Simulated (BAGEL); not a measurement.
# One shape, several levels: doublet SiH3

Aim: a comparison of 5 runs (UHF/STO-3G, ROHF/6-31G*, ROHF/cc-pVTZ, UHF/cc-pVTZ, FCI/STO-3G) of doublet SiH3. 

The results are computed with BAGEL 1.2.2.

## (1) The system as given

SiH3 has 4 atoms, charge 0, and is taken as a doublet. SMILES of the parent species: `[SiH3-]`. The shape is that of a PBE0-D4/def2-TZVPD optimisation. That shape belongs to the parent species and isn't relaxed for this state.

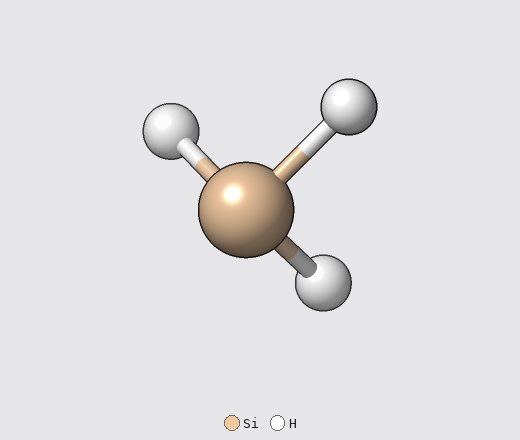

The structure, seen from a chosen angle (silicon light orange, hydrogen white).

## (2) The energy at UHF/STO-3G (density fitting with qzvpp-jkfit) (run 1)

input.json reads:

```json
{ "bagel": [

{
  "title": "molecule",
  "basis": "sto-3g",
  "df_basis": "qzvpp-jkfit",
  "angstrom": "true",
  "geometry": [
    { "atom": "Si", "xyz": [       0.539700,      -0.050700,      -0.300900 ] },
    { "atom": "H", "xyz": [       0.426600,       0.622300,       1.085900 ] },
    { "atom": "H", "xyz": [      -0.298500,      -1.283700,       0.106800 ] },
    { "atom": "H", "xyz": [      -0.667800,       0.712200,      -0.891800 ] }
  ]
},

{
  "title": "uhf",
  "nopen": 1
},

{
  "title": "print",
  "file": "orbitals.molden",
  "orbitals": "true"
}

]}
```

Command:

```console
$ BAGEL_NUM_THREADS=1 BAGEL input.json > input.out
```

The log of the run:

```text
* using 1 threads per process

  ===============================================================
  ===============================================================

  *** Geometry ***

  { "atom" : "Si", "xyz" : [      1.019885,     -0.095809,     -0.568619 ] },
  { "atom" : "H", "xyz" : [      0.806157,      1.175977,      2.052054 ] },
  { "atom" : "H", "xyz" : [     -0.564083,     -2.425841,      0.201823 ] },
  { "atom" : "H", "xyz" : [     -1.261959,      1.345863,     -1.685258 ] },

  Number of auxiliary basis functions:      182

  Since a DF basis is specified, we compute 2- and 3-index integrals:
    o Being stored without compression. Storage requirement is 0.000 GB

  Number of basis functions:       12
  Number of electrons      :       17

    * METHOD: MOLECULE                             0.02

  *** Open-shell HF ***

  === Nuclear Repulsion ===
    15.0809836817

      * DIIS with orbital gradients will be used.

  === UHF iteration (sto-3g) ===
      0       -287.22095580          0.02429553           0.00
      1       -287.23689631          0.00689275           0.00
      2       -287.23837023          0.00288757           0.00
      3       -287.23872214          0.00054344           0.00
      4       -287.23877663          0.00014418           0.00
      5       -287.23880771          0.00007490           0.00
      6       -287.23881348          0.00006139           0.00
      7       -287.23882421          0.00002042           0.00
      8       -287.23882570          0.00000093           0.00
      9       -287.23882570          0.00000043           0.00
     10       -287.23882570          0.00000002           0.00
     11       -287.23882570          0.00000000           0.00
    * SCF iteration converged.

    * S^2 (UHF) is 0.7509

    * Permanent dipole moment:
           (   -0.638107,     0.059978,     0.355736) a.u.

    * METHOD: UHF                                  0.05

    * METHOD: PRINT                                0.00

  ===============================================================
```

Wall time 0.2 s (1 thread of Arm Neoverse V1, shared host).

## (3) The energy at ROHF/6-31G(d) (density fitting with qzvpp-jkfit, spherical functions) (run 2)

calc.json reads:

```json
{ "bagel": [

{
  "title": "molecule",
  "basis": "6-31gs.json",
  "df_basis": "qzvpp-jkfit",
  "angstrom": "true",
  "geometry": [
    { "atom": "Si", "xyz": [    0.539700,   -0.050700,   -0.300900 ] },
    { "atom": "H", "xyz": [    0.426600,    0.622300,    1.085900 ] },
    { "atom": "H", "xyz": [   -0.298500,   -1.283700,    0.106800 ] },
    { "atom": "H", "xyz": [   -0.667800,    0.712200,   -0.891800 ] }
  ]
},
{
  "title": "rohf",
  "nopen": 1
},
{
  "title": "print",
  "file": "orbitals.molden",
  "orbitals": "true"
}

]}
```

The basis set 6-31G* is read from a file made from the Basis Set Exchange's data (not shown).

Command:

```console
$ BAGEL_NUM_THREADS=1 BAGEL calc.json > calc.out
```

The log of the run:

```text
* using 1 threads per process

  ===============================================================
  ===============================================================

  *** Geometry ***

  { "atom" : "Si", "xyz" : [      1.019885,     -0.095809,     -0.568619 ] },
  { "atom" : "H", "xyz" : [      0.806157,      1.175977,      2.052054 ] },
  { "atom" : "H", "xyz" : [     -0.564083,     -2.425841,      0.201823 ] },
  { "atom" : "H", "xyz" : [     -1.261959,      1.345863,     -1.685258 ] },

  Number of auxiliary basis functions:      182

  Since a DF basis is specified, we compute 2- and 3-index integrals:
    o Being stored without compression. Storage requirement is 0.001 GB

  Number of basis functions:       24
  Number of electrons      :       17

    * METHOD: MOLECULE                             0.03

  *** Open-shell HF ***

  === Nuclear Repulsion ===
    15.0809836817

      * DIIS with orbital gradients will be used.

  === ROHF iteration (6-31gs.json) ===
      0       -290.55321579          0.02505252           0.00
      1       -290.57467742          0.00807860           0.00
      2       -290.57711288          0.00324434           0.00
      3       -290.57767340          0.00080656           0.00
      4       -290.57776910          0.00016694           0.00
      5       -290.57779272          0.00002281           0.00
      6       -290.57779702          0.00000382           0.00
      7       -290.57779755          0.00000115           0.00
      8       -290.57779758          0.00000013           0.00
      9       -290.57779762          0.00000002           0.00
     10       -290.57779762          0.00000000           0.00
    * SCF iteration converged.

    * S^2 (ROHF) is 0.7500

    * Permanent dipole moment:
           (   -0.530941,     0.049906,     0.295945) a.u.

    * METHOD: ROHF                                 0.06

    * METHOD: PRINT                                0.00

  ===============================================================
```

Run time: 0.22 s. Hardware: 1 thread of Arm Neoverse V1, shared host.

Run 3 isn't shown in full; the table further down has it.

## (4) A single-point energy at UHF/cc-pVTZ (density fitting with qzvpp-jkfit) (run 4)

calc.json reads:

```json
{ "bagel" : [

{
  "title" : "molecule",
  "basis" : "cc-pvtz.json",
  "df_basis" : "qzvpp-jkfit",
  "angstrom" : true,
  "geometry" : [
    { "atom" : "Si", "xyz" : [    0.539700,   -0.050700,   -0.300900 ] },
    { "atom" : "H", "xyz" : [    0.426600,    0.622300,    1.085900 ] },
    { "atom" : "H", "xyz" : [   -0.298500,   -1.283700,    0.106800 ] },
    { "atom" : "H", "xyz" : [   -0.667800,    0.712200,   -0.891800 ] }
  ]
},
{ "title" : "uhf", "nopen" : 1 },
{ "title" : "print", "file" : "orbitals.molden", "orbitals" : true }

]}
```

The basis set cc-pVTZ is read from a file made from the Basis Set Exchange's data (not shown).

Command:

```console
$ BAGEL_NUM_THREADS=1 BAGEL calc.json > calc.out
```

The log of the run:

```text
* using 1 threads per process

  ===============================================================
  ===============================================================

  *** Geometry ***

  { "atom" : "Si", "xyz" : [      1.019885,     -0.095809,     -0.568619 ] },
  { "atom" : "H", "xyz" : [      0.806157,      1.175977,      2.052054 ] },
  { "atom" : "H", "xyz" : [     -0.564083,     -2.425841,      0.201823 ] },
  { "atom" : "H", "xyz" : [     -1.261959,      1.345863,     -1.685258 ] },

  Number of auxiliary basis functions:      182

  Since a DF basis is specified, we compute 2- and 3-index integrals:
    o Being stored without compression. Storage requirement is 0.008 GB

  Number of basis functions:       76
  Number of electrons      :       17

    * METHOD: MOLECULE                             0.04

  *** Open-shell HF ***

  === Nuclear Repulsion ===
    15.0809836817

      * DIIS with orbital gradients will be used.

  === UHF iteration (cc-pvtz.json) ===
      0       -290.57343013          0.01887870           0.01
      1       -290.60851196          0.00586528           0.02
      2       -290.61354119          0.00237489           0.02
      3       -290.61477190          0.00044733           0.02
      4       -290.61482286          0.00014151           0.02
      5       -290.61483063          0.00003180           0.02
      6       -290.61483176          0.00001750           0.02
      7       -290.61483246          0.00000790           0.02
      8       -290.61483267          0.00000295           0.02
      9       -290.61483271          0.00000063           0.02
     10       -290.61483271          0.00000024           0.02
     11       -290.61483271          0.00000005           0.02
     12       -290.61483271          0.00000001           0.02
    * SCF iteration converged.

    * S^2 (UHF) is 0.7542

    * Permanent dipole moment:
           (   -0.410368,     0.038575,     0.228723) a.u.

    * METHOD: UHF                                  0.27

    * METHOD: PRINT                                0.01

  ===============================================================
```

Run time: 0.46 s. Hardware: 1 thread of Arm Neoverse V1, shared host.

## (5) The energy at FCI/STO-3G (density fitting with qzvpp-jkfit) (run 5)

Changes to calc.json since step 4:

```diff
@@ -4,3 +4,3 @@
   "title" : "molecule",
-  "basis" : "cc-pvtz.json",
+  "basis" : "sto-3g",
   "df_basis" : "qzvpp-jkfit",
@@ -14,4 +14,12 @@
 },
-{ "title" : "uhf", "nopen" : 1 },
-{ "title" : "print", "file" : "orbitals.molden", "orbitals" : true }
+{
+  "title" : "hf",
+  "charge" : 1
+},
+{
+  "title" : "fci",
+  "nstate" : 1,
+  "ncore" : 5,
+  "nspin" : 1
+}
```

Command:

```console
$ BAGEL_NUM_THREADS=1 BAGEL calc.json > calc.out
```

The log of the run:

```text
* using 1 threads per process

  ===============================================================
  ===============================================================

  *** Geometry ***

  { "atom" : "Si", "xyz" : [      1.019885,     -0.095809,     -0.568619 ] },
  { "atom" : "H", "xyz" : [      0.806157,      1.175977,      2.052054 ] },
  { "atom" : "H", "xyz" : [     -0.564083,     -2.425841,      0.201823 ] },
  { "atom" : "H", "xyz" : [     -1.261959,      1.345863,     -1.685258 ] },

[... 23 lines left out ...]
    * SCF iteration converged.
[... 1 line left out ...]
    * Permanent dipole moment:
[... 21 lines left out ...]
     guess   0:   closed 111....              open ...1...

  === FCI iteration ===

      0  0      -287.21355986     8.99e-03      0.00
      1  0      -287.29043968     3.73e-03      0.00
      2  0      -287.30103316     1.16e-03      0.00
[... 13 lines of this table left out ...]
     16  0 *    -287.30203146     8.76e-11      0.00

     * ci vector, state   0, <S^2> = 0.7500
       222a...     0.9576234885
       a222...     0.1014223359
       22.a2..     0.0786154474
       2.2a.2.     0.0785982318
       22aab..     0.0733431135
       2a2a.b.    -0.0733373352
       22baa..    -0.0568549336
       2b2a.a.     0.0568523353

    * METHOD: FCI                                  0.01

  ===============================================================
```

Wall time 0.2 s (1 thread of Arm Neoverse V1, shared host).

## (6) Overview of the runs

```tsv
run	level	start charge	start multiplicity	number of roots	energy (Eh)	dipole moment (D)	⟨S²⟩	wall time
1	UHF/STO-3G (density fitting with qzvpp-jkfit)	–	–	–	-287.238826	1.86	0.751	0.2 s
2	ROHF/6-31G* (density fitting with qzvpp-jkfit, spherical functions)	–	–	–	-290.577798	1.55	0.750	0.22 s
3	ROHF/cc-pVTZ (density fitting with qzvpp-jkfit)	–	–	–	-290.613305	1.20	0.750	0.46 s
4	UHF/cc-pVTZ (density fitting with qzvpp-jkfit)	–	–	–	-290.614833	1.20	0.754	0.46 s
5	FCI/STO-3G (density fitting with qzvpp-jkfit)	1	1	1	-287.302031	–	–	0.2 s
```

## (7) Summary of results

| quantity | value |
| --- | --- |
| run 5: total energy | -287.30203 Eh |

Against full CI in this basis: UHF +63.2 mEh. Among the runs that give it from their own density at one geometry, the dipole moment runs from 1.20 D (UHF/cc-pVTZ) to 1.86 D (UHF/STO-3G). In runs 1, 5 the basis is minimal, so dipoles, gaps and forces are rough. All runs together took 1.5 s, the longest 0.46 s.
